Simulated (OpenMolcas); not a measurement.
Run report: Pa⁴⁺ complex, multiconfigurational calculation

- system: Pa⁴⁺ with 6 ligands (F and O; tetragonal octahedron, 2.21 Å), neutralised by 6 outer point charges of +0.67 e, whose field is part of the energies.
- method: state-averaged CASSCF, active space 1 electron in the shell 5f, basis ANO-RCC-VDZP on the metal and ANO-RCC-VDZP on the ligands, DKH2 scalar Hamiltonian, spin-orbit coupling by RASSI with atomic mean-field integrals (OpenMolcas)

### Input file
```
&GATEWAY
Coord
7

Pa 0.0 0.0 0.0
F 2.210000 0.000000 0.000000
F 0.000000 2.210000 0.000000
F -2.210000 0.000000 0.000000
F 0.000000 -2.210000 0.000000
O 0.000000 0.000000 2.280720
O 0.000000 0.000000 -2.280720
Basis=Pa.ANO-RCC-VDZP,F.ANO-RCC-VDZP,O.ANO-RCC-VDZP
Group=XYZ
NoMove
AngMom=0.0 0.0 0.0
AMFI
RICD
XField
3 Angstrom 0
4.810000 0.000000 0.000000 0.666667
0.000000 4.810000 0.000000 0.666667
0.000000 0.000000 4.880720 0.666667
&SEWARD
&RASSCF
FileOrb=start.orb
Symmetry=2
Spin=2
nActEl=1 0 0
Inactive=36 37
Ras2=0 7
CIRoot=7 7 1
SDav=7
CIMx=300
Iter=150 100
PrWF=0.3
OrbListing=Nothing
MaxOrb=0
LevShft=1.0
>>> COPY $Project.JobIph JOB001
&RASSI
NrOfJobIphs=1 7
1 2 3 4 5 6 7
IphNames
JOB001
EJob
SpinOrbit
DIPRint=1.0
SOCoupling=1000.0
Subsets=2
Property=9
'ANGMOM' 1 'ANGMOM' 2 'ANGMOM' 3 'MLTPL  1' 1 'MLTPL  1' 2 'MLTPL  1' 3
'AMFI' 1 'AMFI' 2 'AMFI' 3
SOProperty=3
'ANGMOM' 1 'ANGMOM' 2 'ANGMOM' 3
```

The file start.orb holds starting orbitals from an earlier step. A driver script formed the levels outside the program, from RASSI's spin-orbit matrix and the active-space energies, averaged over the components of each term or state.

Run as:
```bash
OMP_NUM_THREADS=1 MOLCAS_MEM=2457 MOLCAS_PROJECT=a pymolcas a.inp > a.log  # once for each step of the input, in one work folder
```

### Log (extracts)
```
--- SEWARD ---
Basis set label: PA.ANO-RCC...8S7P5D3F1G.

      Electronic valence basis set:
      ------------------
      Associated Effective Charge  91.000000 au
      Associated Actual Charge     91.000000 au
      Nuclear Model: Point charge

      Shell  nPrim  nBasis  Cartesian Spherical Contaminant
         s      27       8        X
         p      24       7        X
         d      18       5                 X
         f      14       3                 X
         g       6       1                 X
                  Relativistic Douglas-Kroll-Hess integrals:
                    - DKH order of Hamiltonian: 2
                    - DKH order of Properties : 0
                  Atomic mean-field integrals
--- RASSCF ---
Wave function specifications:
      -----------------------------

      Number of closed shell electrons         146
      Number of electrons in active shells       1
      Max number of holes in RAS1 space          0
      Max nr of electrons in RAS3 space          0
      Number of inactive orbitals               73
      Number of active orbitals                  7
      Number of secondary orbitals              88
      Spin quantum number                      0.5
      State symmetry                             2
Orbital specifications:
      -----------------------

      Symmetry species                           1   2
                                                ag  au
      Frozen orbitals                            0   0
      Inactive orbitals                         36  37
      Active orbitals                            0   7
      RAS1 orbitals                              0   0
      RAS2 orbitals                              0   7
      RAS3 orbitals                              0   0
      Secondary orbitals                        48  40
      Deleted orbitals                           0   0
      Number of basis functions                 84  84
      Number of CSFs                             7
      Number of root(s) required                 7
      Iter CI   SX   CI       RASSCF       Energy    max ROT     max BLB   max BLB  Level Ln srch  Step   QN
          iter iter root      energy       change     param      element    value   shift minimum  type update
 Nr of preliminary CI iterations:   1
      Total energies have been shifted. Add               -27000.00 au
        1   1    9    0  -725.59163279    0.00E+00  -8.23E-02   35  78 1 -5.28E-01*  1.11   0.00    SX    NO
        2   1   10    0  -726.98848478   -1.40E+00* -7.27E-02   36  48 1  2.21E-01*  0.75   0.00    SX    NO
        3   1   10    0  -727.26468463   -2.76E-01*  2.98E-02   34  76 2  1.02E-01*  0.84   0.00    SX    NO
        4   1   10    0  -727.30553169   -4.08E-02* -1.91E-02   34  49 1 -5.53E-02*  0.86   0.00    SX    NO
        5   1   10    0  -727.31872175   -1.32E-02*  2.38E-02   34  49 1 -3.55E-02*  0.87   2.43    LS   YES
        6   1    9    0  -727.32571213   -6.99E-03* -7.36E-03   37  54 2 -1.80E-02*  0.88   1.14    QN   YES
        7   1    9    0  -727.32711016   -1.40E-03* -6.53E-03   36  51 1 -1.15E-02*  0.88   1.93    LS   YES
        8   1    9    0  -727.32752929   -4.19E-04* -3.45E-03   34  76 2 -8.15E-03*  0.88   1.04    QN   YES
        9   1    9    0  -727.32784236   -3.13E-04*  2.00E-03   36  51 1 -4.95E-03*  0.88   1.59    LS   YES
       10   1    8    0  -727.32789198   -4.96E-05*  1.76E-03   34  76 2  3.87E-03*  0.88   1.01    QN   YES
       11   1    8    0  -727.32794186   -4.99E-05* -1.72E-03   36  51 1 -2.41E-03*  0.88   1.98    LS   YES
       12   1    8    0  -727.32795817   -1.63E-05*  9.16E-04   36  57 1 -1.29E-03*  0.88   1.01    QN   YES
       13   1    8    0  -727.32796689   -8.72E-06* -1.10E-03   36  51 1 -8.84E-04*  0.88   1.72    QN   YES
       14   1    7    0  -727.32797143   -4.54E-06* -4.38E-04   36  51 1 -3.48E-04*  0.88   1.29    QN   YES
       15   1    6    0  -727.32797239   -9.55E-07* -2.16E-04   35  49 2  1.75E-04*  0.88   1.54    QN   YES
       16   1    6    0  -727.32797272   -3.39E-07* -5.69E-05   37  79 2 -1.13E-04*  0.88   1.31    QN   YES
       17   1    6    0  -727.32797279   -6.59E-08* -3.26E-05   37  79 2 -6.12E-05   0.88   1.40    QN   YES
       18   1    5    0  -727.32797281   -1.62E-08*  1.70E-05   37  41 2  2.64E-05   0.88   1.35    QN   YES
       19   1    5    0  -727.32797281   -3.85E-09   1.16E-05   37  41 2  1.48E-05   0.88   1.37    QN   YES
      Convergence after 19 iterations
       20   1    5    0  -727.32797281   -1.01E-09   1.16E-05   37  41 2  7.67E-06   0.88   1.37    QN   YES
      Natural orbitals and occupation numbers for root  1
      sym 2:   0.000000   1.000000  -0.000000   0.000000  -0.000000   0.000000   0.000000
      Natural orbitals and occupation numbers for root  2
      sym 2:   0.000000   0.000000  -0.000000  -0.000000  -0.000000   1.000000   0.000000
      Natural orbitals and occupation numbers for root  3
      sym 2:   1.000000   0.000000   0.000000   0.000000   0.000000   0.000000   0.000000
::    RASSCF root number  1 Total energy: -27727.34719601
::    RASSCF root number  2 Total energy: -27727.33702740
::    RASSCF root number  3 Total energy: -27727.33629117
::    RASSCF root number  4 Total energy: -27727.33629117
::    RASSCF root number  5 Total energy: -27727.31572366
::    RASSCF root number  6 Total energy: -27727.31572366
::    RASSCF root number  7 Total energy: -27727.30755662
--- RASSI ---
SPIN-FREE ENERGIES:
  (Shifted by EMIN (a.u.) =     -27727.3471960065)

 SF State       Relative EMIN(au)   Rel lowest level(eV)    D:o, cm**(-1)

     1             0.0000000000        0.0000000000              0.0000
     2             0.0101686071        0.2767018947           2231.7513
     3             0.0109048354        0.2967356894           2393.3347
     4             0.0109048354        0.2967356894           2393.3347
     5             0.0314723494        0.8564062564           6907.3823
     6             0.0314723494        0.8564062564           6907.3823
     7             0.0396393858        1.0786426381           8699.8396
     Dipole printing threshold changed to   1.00000000E+00
Eigenvalues of complex Hamiltonian:
   -----------------------------------
  (Shifted by EMIN (a.u.) =     -27727.3471960065)

 SO State       Relative EMIN(au)   Rel lowest level(eV)    D:o, cm**(-1)

     1            -0.0098855806        0.0000000000              0.0000
     2            -0.0098855806        0.0000000000              0.0000
     3             0.0003403500        0.2782617491           2244.3324
     4             0.0003403500        0.2782617491           2244.3324
     5             0.0110310320        0.5691700261           4590.6659
     6             0.0110310320        0.5691700261           4590.6659
     7             0.0173653987        0.7415369243           5980.8986
     8             0.0173653987        0.7415369243           5980.8986
     9             0.0309261212        1.1105429813           8957.1332
    10             0.0309261212        1.1105429813           8957.1332
    11             0.0375355608        1.2903949966          10407.7375
    12             0.0375355608        1.2903949966          10407.7375
    13             0.0472494805        1.5547242151          12539.6965
    14             0.0472494805        1.5547242151          12539.6965
Weights of the five most important spin-orbit-free states for each spin-orbit state.

 SO State  Total energy (au)           Spin-free states, spin, and weights
 -------------------------------------------------------------------------------------------------------
    1        -0.009886       1 0.5  0.6286    4 0.5  0.1363    3 0.5  0.1363    2 0.5  0.0927    6 0.5  0.0030
    2        -0.009886       1 0.5  0.6286    4 0.5  0.1363    3 0.5  0.1363    2 0.5  0.0927    6 0.5  0.0030
    3         0.000340       2 0.5  0.4086    3 0.5  0.2135    4 0.5  0.2135    5 0.5  0.0713    6 0.5  0.0713
    4         0.000340       2 0.5  0.4086    3 0.5  0.2135    4 0.5  0.2135    5 0.5  0.0713    6 0.5  0.0713
    5         0.011031       4 0.5  0.3176    3 0.5  0.3176    7 0.5  0.1483    6 0.5  0.1082    5 0.5  0.1082
    6         0.011031       4 0.5  0.3176    3 0.5  0.3176    7 0.5  0.1483    6 0.5  0.1082    5 0.5  0.1082
    7         0.017365       2 0.5  0.3854    1 0.5  0.3428    4 0.5  0.1334    3 0.5  0.1334    6 0.5  0.0026
    8         0.017365       2 0.5  0.3854    1 0.5  0.3428    4 0.5  0.1334    3 0.5  0.1334    6 0.5  0.0026
    9         0.030926       6 0.5  0.2543    5 0.5  0.2543    3 0.5  0.1772    4 0.5  0.1772    7 0.5  0.1372
   10         0.030926       6 0.5  0.2543    5 0.5  0.2543    3 0.5  0.1772    4 0.5  0.1772    7 0.5  0.1372
   11         0.037536       5 0.5  0.4231    6 0.5  0.4231    2 0.5  0.1133    4 0.5  0.0169    3 0.5  0.0169
   12         0.037536       5 0.5  0.4231    6 0.5  0.4231    2 0.5  0.1133    4 0.5  0.0169    3 0.5  0.0169
```

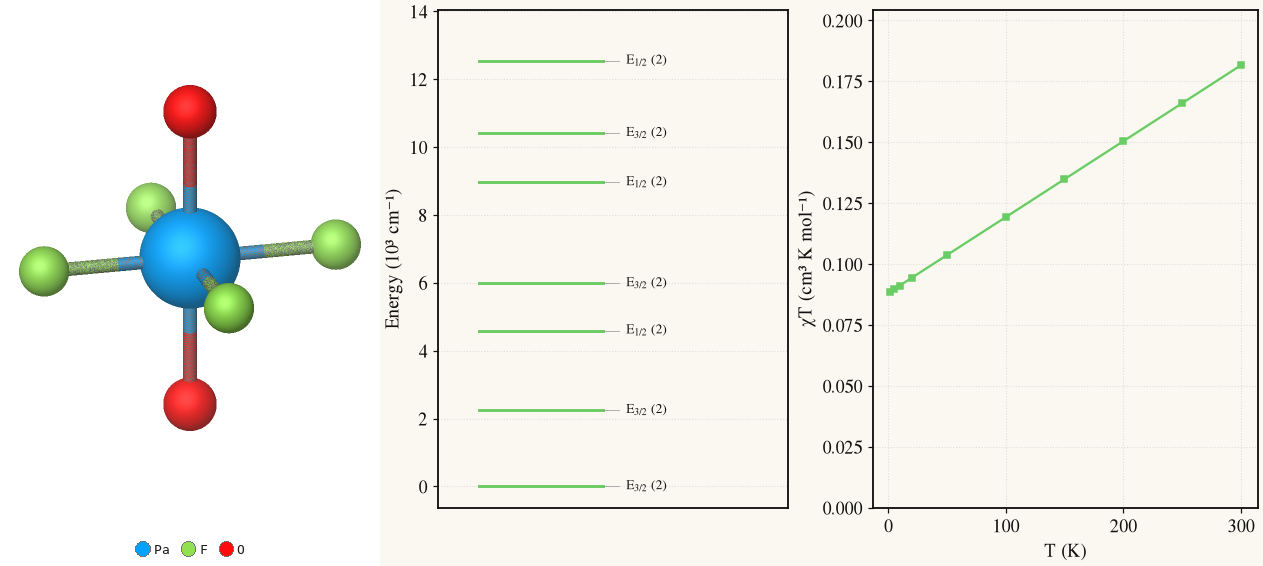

*Pa⁴⁺ (5f) with 6 ligands, F⁻ with axial O²⁻, at 2.21 Å (arrangement: tetragonal octahedron, D4h), axial distortion 1.032, neutralised by outer point charges of +0.67 e, and its levels and susceptibility. Labels give the representation in O, Td, D4 or D3 as the site allows (double group for half-integer spin) where it could be assigned and, in brackets, the degeneracy; spin-free states, where drawn, share the zero of the spin-orbit levels. Powder susceptibility by Van Vleck's formula.*

The ground level is E₃/₂, a Kramers doublet, 100 % from states of spin multiplicity 2, effective J = 2.60, with |mJ| = 3/2 the largest share (71 %). Its principal g values are 0.25, 1.17 and 1.17, easy-plane. The next level lies at 2,240 cm⁻¹ (E₃/₂). χT is 0.0887 cm³ K mol⁻¹ at 2 K and 0.182 at 300 K, an effective moment of 1.21 μB. The active orbitals hold 93 to 100 % metal character (Löwdin), and the Mulliken charge of the metal is +2.35.

### Key numbers

| quantity | value |
| --- | --- |
| outcome | converged |
| energy of the lowest spin-free term | −27727.34720 hartree |
| energy of the lowest spin-orbit level | −27727.35708 hartree |
| largest spread among components of a term | 0.0 cm⁻¹ |
| hardware | 1 thread of Arm Neoverse V1, 24 GiB of memory available, shared host |
| wall time | 22 s |
| peak memory | 1.3 GiB |

### Notes

To bear in mind: covalent bonds, ligand orbitals missing from the active space; distances are set from ionic radii, not optimised.
